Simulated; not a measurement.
**C2H6OSi: density, localisation and related maps**

```xyz
10

O    -0.8183    1.5955   -0.2691
C     0.0835    1.0534    0.6661
C     1.4852    1.3328    0.2350
Si    2.6959    2.1479    1.1341
H    -1.6971    1.2679   -0.0537
H    -0.0453   -0.0483    0.7414
H    -0.0925    1.4546    1.6860
H     1.7324    0.9863   -0.7760
H     2.4593    2.6613    2.5087
H     4.0798    2.3095    0.6234
```

All numbers below come from an electronic-structure code, RKS PBE0/def2-SVP.

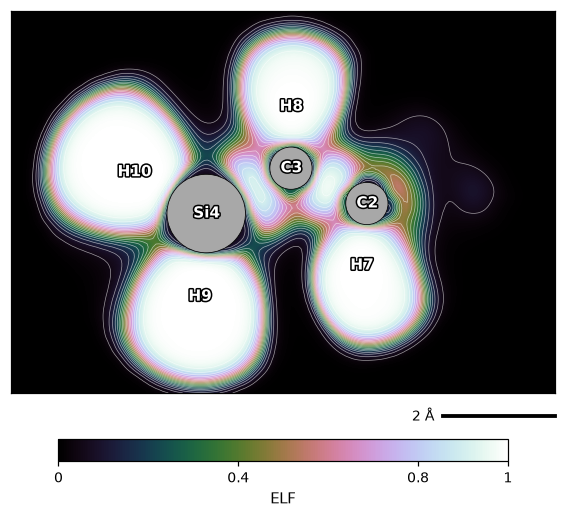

Figure 1. Electron localisation function on the plane of atoms C3, C2 and H7. Grey discs cover the atomic cores.

Question: What do the fields say about this system?

Answer: The plane passes through C, Si and H nuclei.
C–C (1.49 Å): the ELF peaks at about 0.95 between the atoms: a covalent bond.
C–Si (1.71 Å): the ELF peaks at about 0.90 between the atoms, as expected for a covalent bond.
C–H (1.10 Å): the ELF climbs to about 1 towards the hydrogen, as it does in any bond to H; a covalent bond by its length.
Si–H (1.48 Å): the ELF climbs to about 1 towards the hydrogen.

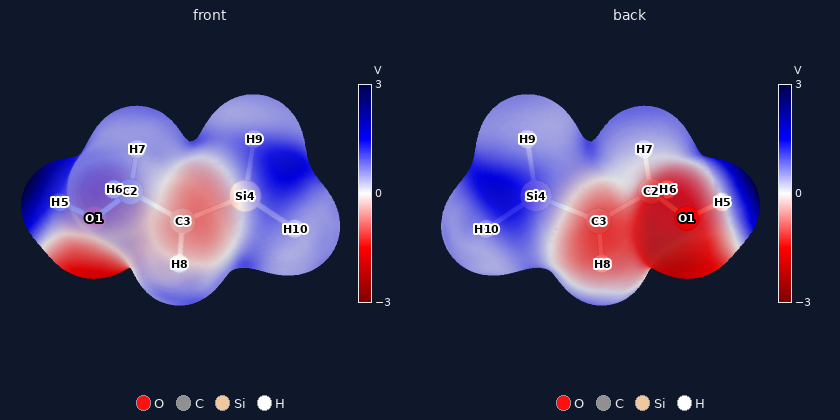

Figure 2. The electrostatic potential painted on the density surface at 0.004 e/bohr³, seen from the front and from behind; the colour scale runs from red (negative) to blue (positive).

Question: Which sites attract a positive test charge, and which a negative one?

Answer: A positive charge is drawn to the negative regions and a negative charge to the positive ones. The most negative region (about −2.1 V, or −48 kcal/mol for a unit charge) lies over O1, the most positive (about +2.9 V, or +67 kcal/mol for a unit charge) over H5. O1 is a likely acceptor of a hydrogen bond.

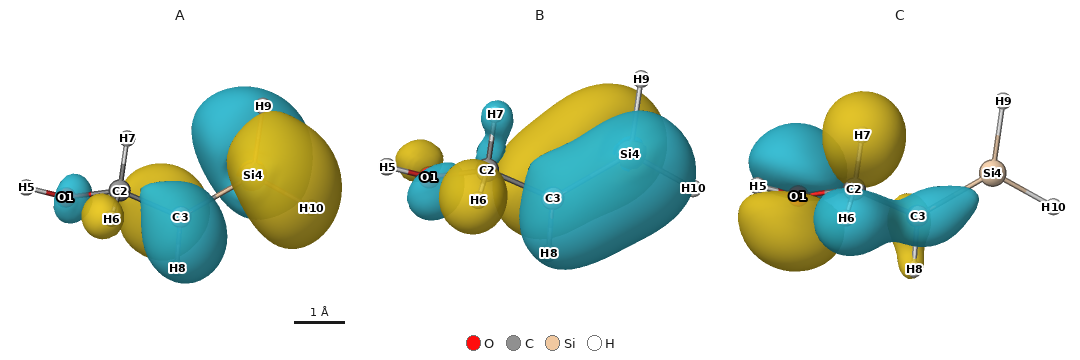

Figure 3. Three frontier orbitals at ±0.1 Å⁻³ᐟ² (yellow and cyan are the two phases), in no order.

Question: Order the three orbitals by energy and name them.

Answer: C is the HOMO−1 (−7.62 eV). By Hirshfeld shares it lies mainly on O1 (about 65 %), C2 (about 10 %) and H7 (about 10 %). B is the HOMO (−6.33 eV). By Hirshfeld shares it lies mainly on Si4 (about 40 %), C3 (about 40 %) and C2 (about 5 %); π-bonding across Si4–C3. A is the LUMO (−1.04 eV). It lies mainly on Si4 (about 55 %) and C3 (about 25 %); π-antibonding (π*) across Si4–C3.

Question: What is the HOMO–LUMO gap?

Answer: 5.29 eV between the orbital energies.

The PBE0/def2-SVP relaxation behind this (10 atoms in its input) needed 39 s on one thread of Arm Neoverse V1, with a peak memory of 0.17 GiB. The command was `dft run input.yaml --threads 1 --pin off --max-ram 2048MiB --backend cpu --events-out ev --progress --plain --runs-dir out`. The host was shared, so the time is rough. The program was a development build.
